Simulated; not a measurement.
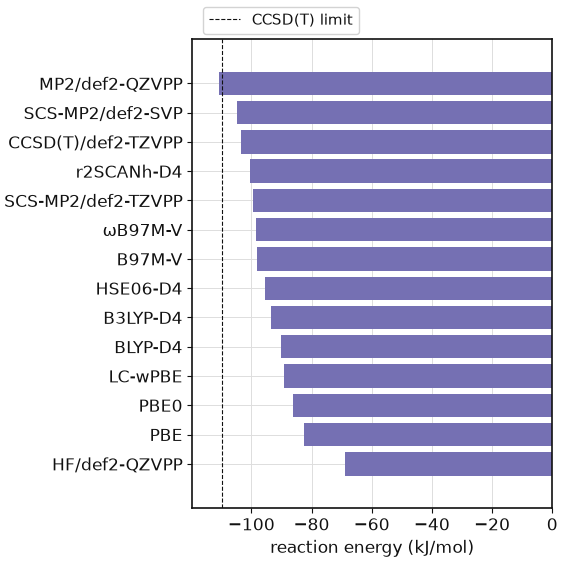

Electronic reaction energy of C₂H₇N (CNC) + InH₃ ([InH3]) → C₂H₁₀InN (C[NH+](C)[InH3-]) (SMILES in brackets) at several levels (functionals in def2-TZVPP unless a basis is named), isolated molecules at PBE0-D4 triple-zeta geometries, minima by their frequencies, no zero-point or thermal terms. The line is frozen-core CCSD(T) at the basis limit (MP2 extrapolated from triple and quadruple zeta, plus CCSD(T) less MP2 in a smaller set). No dispersion term is added to LC-wPBE, PBE0 and PBE. The distance of MP2/def2-QZVPP, SCS-MP2/def2-SVP, CCSD(T)/def2-TZVPP and SCS-MP2/def2-TZVPP to the limit includes basis error. Core potentials past Kr. The limit lies 6.3 kJ/mol from CCSD(T)/def2-TZVPP, so the line itself is uncertain by a part of that.

Q: Which level comes closest to the line (CCSD(T) limit), and which misses most?

A: Closest MP2/def2-QZVPP (−110.8 kJ/mol), against −109.8 kJ/mol; farthest HF/def2-QZVPP (−69.0 kJ/mol).

Q: What do zero-point energy and temperature add?

A: Zero-point change 10.4 kJ/mol; at 298.15 K and 1 bar the CCSD(T) limit plus thermal terms gives an enthalpy of reaction of −101.1 and a free energy of −61.4 kJ/mol (harmonic PBE0-D4 modes, ideal gas).

Note: outer-core shells are correlated without core-valence functions, which makes the correlated values less sure; spin-orbit coupling is left out, and with In it can shift these values.
